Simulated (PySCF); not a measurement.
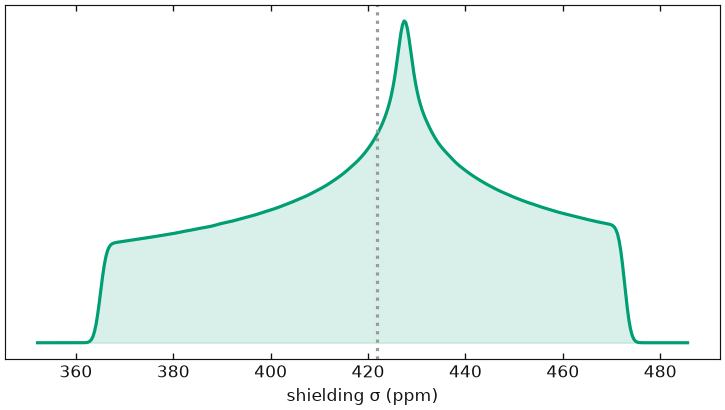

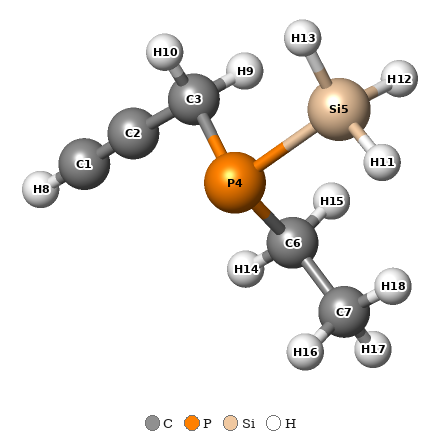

Static powder pattern (²⁹Si) from GIAO shielding tensors of C₅H₁₁PSi, SMILES C#CCP([SiH3])CC, PBE0/pcSseg-1 with PySCF 2.14.0, at a GFN2-xTB geometry (no frequency check); absolute shielding, one fixed geometry of the isolated molecule without any motion, no dipolar terms. The dotted line is the isotropic value; skew is 3(σiso − σ22)/span.

**The pattern belongs to Si5. Give the principal values, span and skew.**

Si5: σ11, σ22, σ33 = 365, 427, 473 ppm, isotropic 422, span 108 ppm, skew −0.16.

Known limits of this run: the tight-binding geometry is rougher than a DFT one and adds to the error; one conformer of a flexible molecule.

The PBE0/pcSseg-1 NMR shielding run behind this (18 atoms in its input) took 95 s of wall time on one thread (processor not recorded).
